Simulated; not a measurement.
**GaH$_{6}$NO: density, localisation and related maps**

The calculation's input:

```
crystal:
  periodic: [false, false, false]
  atoms:
    - { symbol: Ga, position_ang: [-0.037929, -0.178088, -0.21249] }
    - { symbol: H, position_ang: [-0.044231, -0.441574, 1.339379] }
    - { symbol: "N", position_ang: [1.593985, -0.183465, -1.009088] }
    - { symbol: H, position_ang: [2.462336, -0.289129, -0.524463] }
    - { symbol: H, position_ang: [1.748827, -0.015589, -1.98202] }
    - { symbol: H, position_ang: [-1.333091, -0.02797, -1.07699] }
    - { symbol: O, position_ang: [-0.016813, 2.221793, 1.561712] }
    - { symbol: H, position_ang: [0.844829, 2.575984, 1.730628] }
    - { symbol: H, position_ang: [-0.012112, 1.328639, 1.944631] }
basis:
  gaussian: { orbitals: def2-SVP }
hamiltonian:
  xc: hf
relax:
  f_tol: 0.03
  max_steps: 50
output:
  orbitals: {}
```

Run with:

```sh
dft run input.yaml --threads 1 --pin off --max-ram 2048MiB --backend cpu --events-out ev --progress --plain --runs-dir out
```

The fields are those of the run's last geometry, not of the input's.

All numbers below come from RHF/def2-SVP.

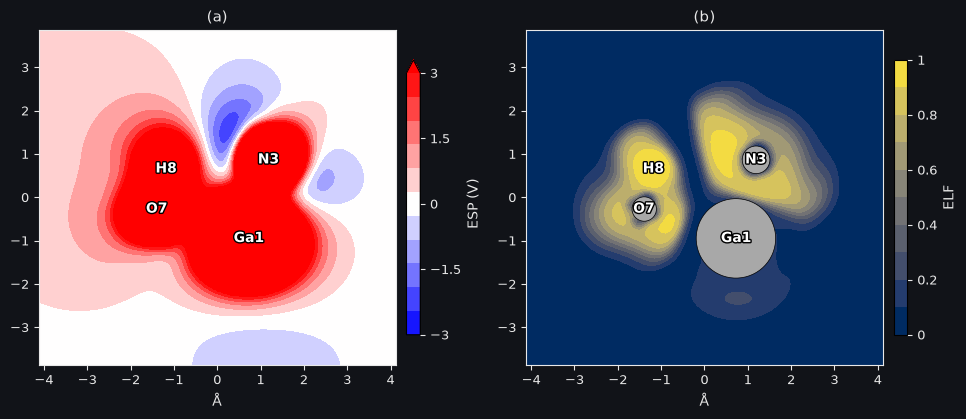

Figure 1. (a) electrostatic potential; (b) ELF on the plane of atoms N3, Ga1 and O7. Grey discs cover the atomic cores in the ELF map.

### Read the bonding off the picture.

Atoms in the plane: Ga, N, O and H.
Ga–N (1.87 Å): the ELF peaks at about 0.90 in the valence shell of N, 0.6 Å from its nucleus, and is about 0.40 at the midpoint.
Ga–O (2.22 Å): the ELF peaks at about 0.90 in the valence shell of O, 0.6 Å from its nucleus, and is about 0.10 at the midpoint.
O–H (0.95 Å): the ELF climbs to about 1 towards the hydrogen, as it does in any bond to H; a covalent bond by its length.
The ELF also peaks beside N3, away from the bonds: lone-pair regions.
In this plane, outside the dense part of the molecule, the potential is most negative (−2.2 V) near N3.

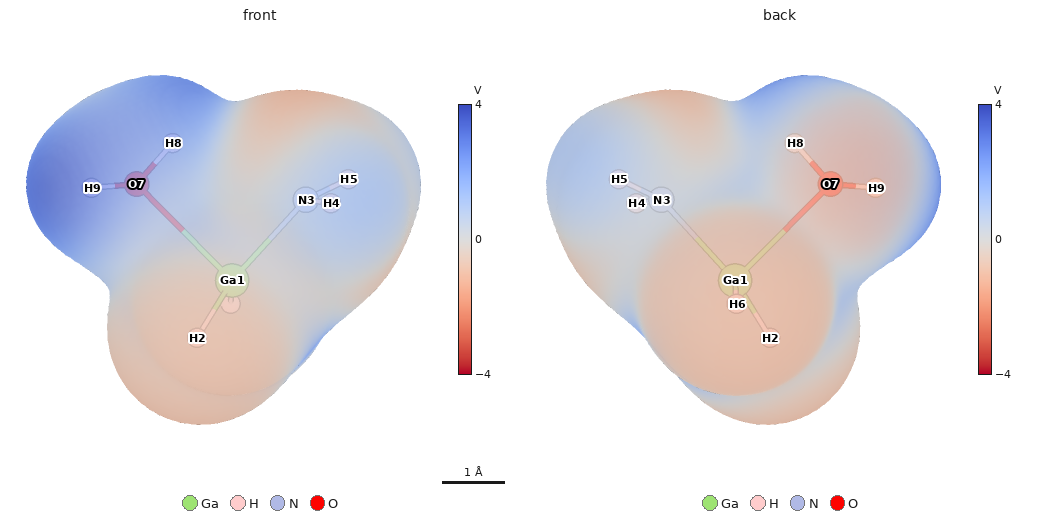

Figure 2. The molecular electrostatic potential painted on the density surface at 0.002 e/bohr³, seen from the front and from behind; red is negative and blue positive.

### Which sites attract a positive test charge, and which a negative one?

A positive charge is drawn to the negative regions and a negative charge to the positive ones. The most negative region (about −1.1 V) lies over N3 and O7, the most positive (about +3.3 V) over H9.

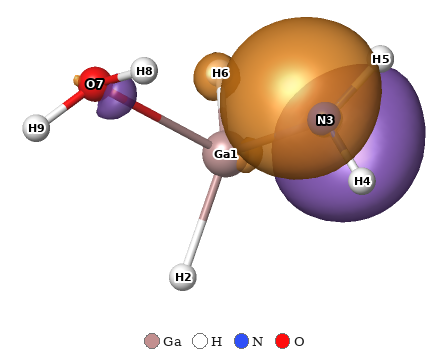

Figure 3. The HOMO at ±0.15 Å⁻³ᐟ² (orange and purple are the two phases), seen from one side.

### What is the character of this orbital?

By Hirshfeld shares it lies mainly on N3 (about 70 %) and Ga1 (about 10 %); largely a lone pair of N3. Its energy is −10.21 eV.

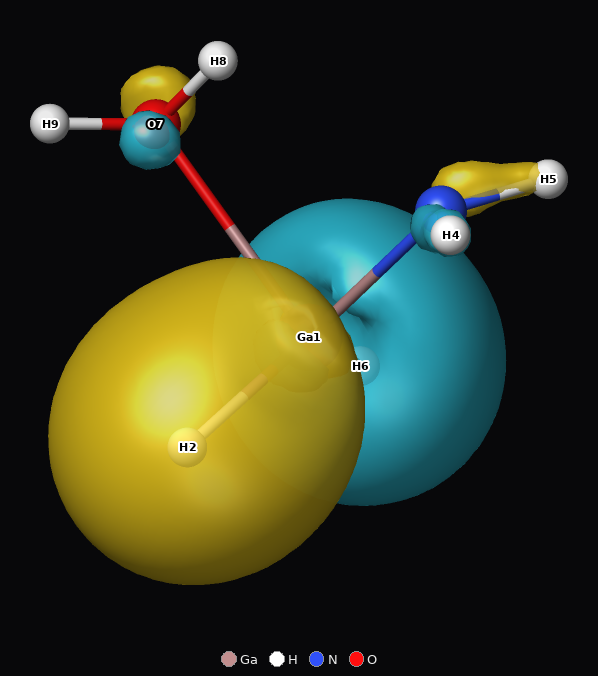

Figure 4. The HOMO−1 at ±0.1 Å⁻³ᐟ² (yellow and cyan are the two phases), seen at a tilt.

### What is the character of this orbital?

It lies mainly on Ga1 (about 35 %), H2 (about 30 %) and H6 (about 30 %). Its energy is −10.83 eV.

Run time: the run behind this (9 atoms in its input) took 22 s (wall time) on one thread of AMD EPYC 7R43 (Zen 3), with a peak memory of 0.18 GiB. The host was shared, and the program was a development build.
